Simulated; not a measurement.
**Run report: C$_{2}$F$_{2}$, single-point calculation**

The run: single-point calculation of C$_{2}$F$_{2}$. Method and program: MP2/def2-TZVPP, RHF.

The geometry was optimised with r2SCAN/def2-SVP.

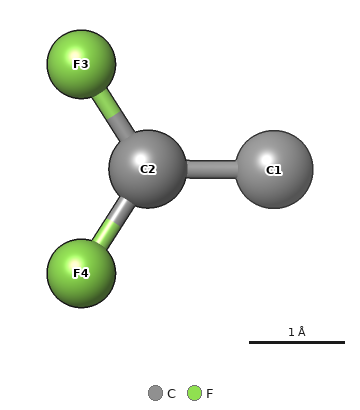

Fig. 1: The input geometry (ball-and-stick view, seen at a tilt; atoms are numbered from 1 in the order of the input). Bond lengths as drawn: C–C 1.35 Å and C–F 1.31 Å.

The input:
```yaml
crystal:
  periodic: [false, false, false]
  atoms:
    - {symbol: C, position_ang: [-0.033185, 0.928260, -0.019068]}
    - {symbol: C, position_ang: [0.168839, -0.401102, 0.128421]}
    - {symbol: F, position_ang: [1.061495, -0.900809, 0.949415]}
    - {symbol: F, position_ang: [-0.510548, -1.304649, -0.536868]}
basis:
  gaussian:
    orbitals: def2-TZVPP
correlation:
  method: mp2
  frozen_orbitals: {C: 1, F: 1}
```

Hardware: 1 thread of Arm Neoverse V1, 24 GiB of memory available, shared host.

Launched with:
```bash
dft run in.yaml --threads 1 --pin off --max-ram 3480MiB --events-out events.jsonl --progress --plain --runs-dir runs
```

The program's output:
```
Functional definition: HF
  name "HF"
  exchange = exact_x
  correlation = 0
829 factors; integrals over basis functions are off by at most 8.2e-4 eV
mean field evaluation 1: about -7469.1111 eV, gradient 2.8e1 eV
mean field evaluation 2: about -7469.1168 eV, gradient 2.8e1 eV
mean field evaluation 4: about -7470.8450 eV, gradient 3.4e0 eV
mean field evaluation 8: about -7470.8934 eV, gradient 8.7e-2 eV
mean field -7470.89343476 eV, -274.5502697739 hartree, gradient 4.2e-6 eV, S^2 0.000000; 0 other end points of the search recorded, 0 dependent functions left out; unrestricted orbitals would lower it
mean field evaluation 16: about -7470.9092 eV, gradient 2.1e0 eV
4 core orbitals not correlated: weight in the atoms' cores, before any rotation towards them, 1.000 or more for the frozen orbitals, at most 0.000 for the correlated occupied ones
reference -7470.89343476 eV, -274.5502697739 hartree; 11, 11 occupied and 109, 109 virtual orbitals, 829 factors
second order -20.53612508 eV of doubles, -0.00000000 eV of singles
Total energy: -7491.42955984 eV, -275.3049584506 hartree
```

Summary:

- outcome: converged
- total energy: −275.304958 hartree
- SCF energy: −274.550270 hartree
- MP2 energy: −275.304958 hartree
- correlation energy: −0.754689 hartree
- basis functions: 124
- SCF solution under orbital rotations: stable within restricted orbitals
- wall time: 1.7 s
- peak memory: 0.17 GiB
